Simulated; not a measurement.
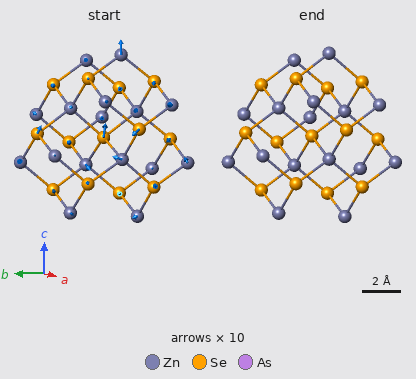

The structure of a defect cell of composition Zn32Se31As (cell charge +1) before (left) and after (right) a relaxation, at one scale. The blue arrows give the displacements, magnified 10 times.

Style: ball-and-stick. Shown: the atoms within 5.0 Å of the atom that moves most (axes of the cell of the calculation), from a free direction.

The calculation used DFT, PBEsol, PAW, plane waves. Set-up: plane-wave cutoff 420 eV; k-point mesh 1 × 1 × 1; mesh shifted by (0.25, 0.25, 0.25); collinear spin; atoms relaxed in a fixed cell; force threshold 0.03 eV/Å; at most 80 steps.

Question: Summarise the run.

Answer: The largest move is that of a Se atom, 0.089 Å along [1 0 2]. Largest moves by element: Se 0.089 Å, Zn 0.084 Å, As 0.039 Å. The lattice vectors keep their values. Near-neighbour distances that change, for instance: Se–Zn 2.521 → 2.436 Å, Se–Zn 2.368 → 2.441 Å, Se–Zn 2.400 → 2.459 Å, Se–Zn 2.388 → 2.436 Å. Among the angles between lasting bonds that change: Zn–Se–Zn 113.8° → 109.6°, Se–Zn–Se 113.0° → 109.6°, Se–Zn–Se 106.3° → 109.2°. Over 4 geometry steps the energy falls by 0.360 eV per cell of the calculation. The largest force component goes from 0.66 to 0.014 eV/Å.

Limits of the set-up: the cell is charged, on a uniform background, and energies carry no finite-size correction.

The PBEsol relaxation behind this (64 atoms in its input) needed 7.9 s on one NVIDIA GB200 GPU, with 8 threads of Arm Neoverse V2. The command was `dft run in.yaml --threads 8 --pin off --max-ram 118750MiB --runs-dir r --events-out ev --progress --plain --backend cuda --devices 0, --max-vram 170GiB`. The host was shared, and the program was a development build.
